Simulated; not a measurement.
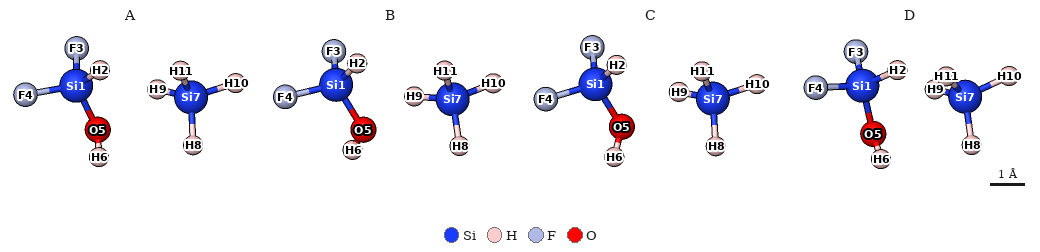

4 geometries from one relaxation of Si$_{2}$H$_{6}$OF$_{2}$, in shuffled order. Style: ball-and-stick. Shown at a tilt.

The run was meant to prepare an end point of a later path (reaction) calculation, from a guessed geometry; whether the relaxed structure still is that end point isn't judged here.

These are results of RKS BHLYP-D4/def2-SVP, not measurements. (no spin polarisation; force threshold 0.03 eV/Å; at most 50 steps)

Question: Put them in the order of the run, from the start to the converged end.

Answer: D, A, C, B. They are steps 0, 4, 13, 24, at +26.8 kJ/mol, +7.24 kJ/mol, +5.18 kJ/mol relative to the last. After 20 accepted moves (24 points after the start) the energy has fallen by 26.8 kJ/mol. The largest force component goes from 0.45 to 0.027 eV/Å. The line search rejected the trial steps at points 9, 11, 14, 22 of the run, counted from 0. The forces were under the threshold at step 10 (counted from 0), but the run went on from there. H2 moves most after the best rigid fit: 0.80 Å. By element the largest moves are H 0.80 Å, O 0.62 Å, F 0.47 Å, Si 0.31 Å. Among the contacts that change: Si1–Si7 3.429 → 3.959 Å, Si7–H11 1.468 → 1.480 Å, Si1–F3 1.592 → 1.598 Å, Si1–H2 1.457 → 1.452 Å. Bond angles that change, for instance: F3–Si1–O5 106.2° → 110.5°, H2–Si1–O5 113.2° → 109.7°. Among other motions, groups turn about Si1–O5 by about 120°. The run took 41 s on 4 threads of Arm Neoverse V1, with other jobs on the host, peak memory 0.25 GiB.
